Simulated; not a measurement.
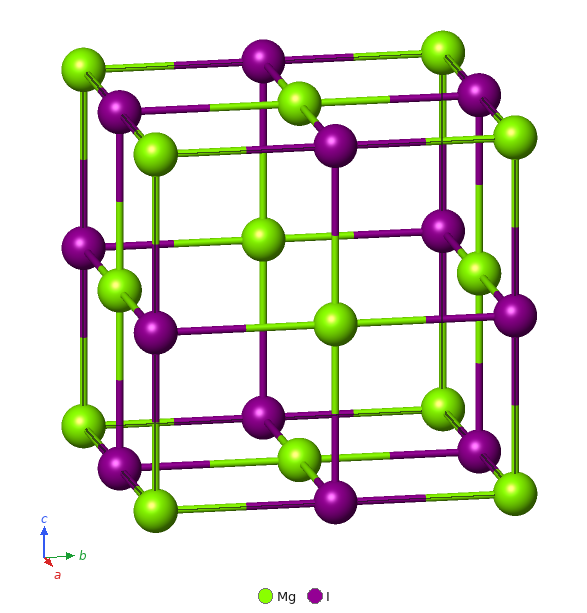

The figure gives a ball-and-stick picture of the atoms, viewed slightly off an axis. The lines enclose the conventional unit cell; boundary atoms appear with their images. Cell: a = 6.37 Å, b = 6.37 Å, c = 6.37 Å, α = 90.00°, β = 90.00°, γ = 90.00°.

The structure was taken from a structure type filled with these elements by a generator (whether the compound takes this form wasn't checked). Earlier steps of the study may have refined or changed the cell and positions. It went into a calculation with the program.

> Describe the arrangement of the atoms.

The structure is one of Mg₄I₃. It takes space group Pm-3m (No. 221) on a primitive cubic lattice. In the cell are 4 Mg, 3 I, which makes 1 formula unit. Each I atom has six Mg in an octahedral arrangement at about 3.2 Å around it. Mg takes two kinds of site: 1a with six I in an octahedral arrangement at about 3.2 Å; 3c with four I in a square planar arrangement at about 3.2 Å. The bonds build a three-dimensional framework.

Method used: DFT PBE, scalar-relativistic, plane waves, PAW. It ran with an energy cutoff of 420 eV, a 6×6×6 k-point grid, Gaussian smearing of 0.1 eV, no spin polarisation.

> How large a gap does the method give, if there is one?

A metal: bands cross the Fermi level.

> How are the electrons shared out in a Bader analysis?

Mg +0.79 to +1.20 e; I -1.19 e.

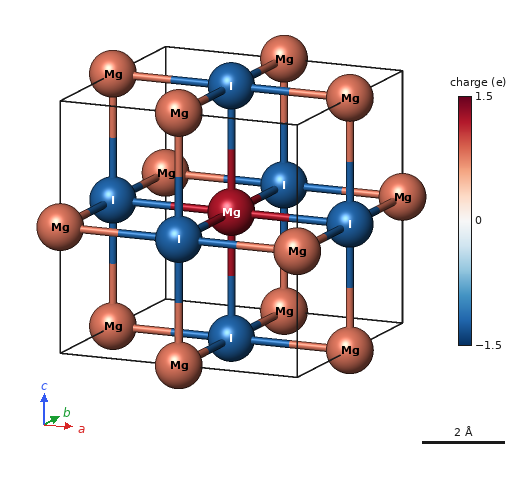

The atoms coloured by those charges. The run's cell of 7 atoms is drawn, so axes and origin can differ from the first picture.

> Has the structure come to rest?

Yes. All forces vanish to within 0.01 eV/Å. The pressure is 0.0 GPa, close to zero.

Time and hardware: the PBE single point behind this (7 atoms in its input) took 2 min of wall time on one thread of Arm Neoverse V1, with a peak memory of 0.93 GiB. Command: `dft run input.yaml --threads 1 --pin off --max-ram 2048MiB --backend cpu --events-out ev --progress --plain --runs-dir out`. The host was shared with other jobs. The program was a development build.
